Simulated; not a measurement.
Sc

```
Sc
1.0
     3.31883    0.00000    0.00000
    -1.65941    2.87419    0.00000
     0.00000    0.00000    5.16750
Sc
2
Direct
  0.33333 0.66667 0.25000
  0.66667 0.33333 0.75000
```

Space group P6₃/mmc; a generated structure, not necessarily the stable one; PAW files of the earlier set (soft_1).

Method: DFT, PBE, PAW with the program's earlier generated frozen-core files (soft_1), scalar-relativistic.

What will maps of the valence pseudo-density and electron localisation function show?

Answer. Sc–Sc (3.22 Å): ρ is about 0.12 e/Å³ halfway; the ELF is about 0.20 at the midpoint (no localised pair shows between them).
The ELF has a maximum of about 0.80 in the space between the atoms, 2.3 Å from six Sc atoms, on no atom or two-centre bond.

Does the calculation make it a metal, or give it a gap?

Answer. It is metallic or semimetallic at this level of theory: no gap opens.

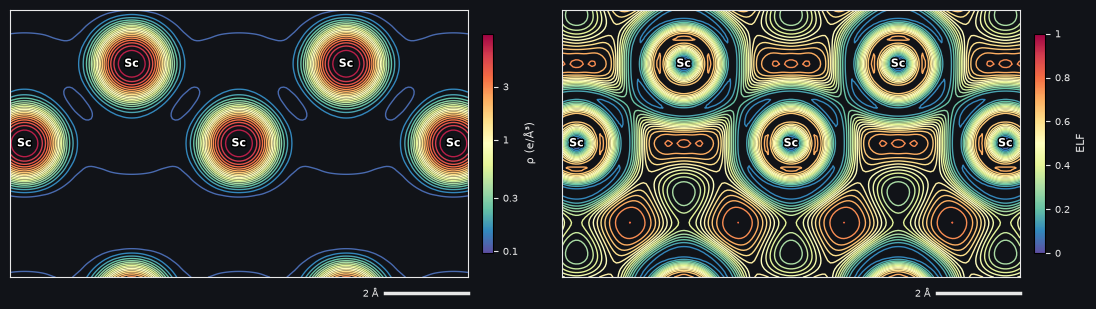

Computed valence pseudo-density and electron localisation function on the (110) plane of the conventional cell, in this order. 

The run behind this (2 atoms in its input) took 28 s of wall time on one thread of Arm Neoverse V1, with a peak memory of 0.37 GiB. Launch command: `dft run input.yaml --threads 1 --pin off --max-ram 2048MiB --backend cpu --events-out ev --progress --plain --runs-dir out`. The host was shared, so the time is rough. The program was a development build.
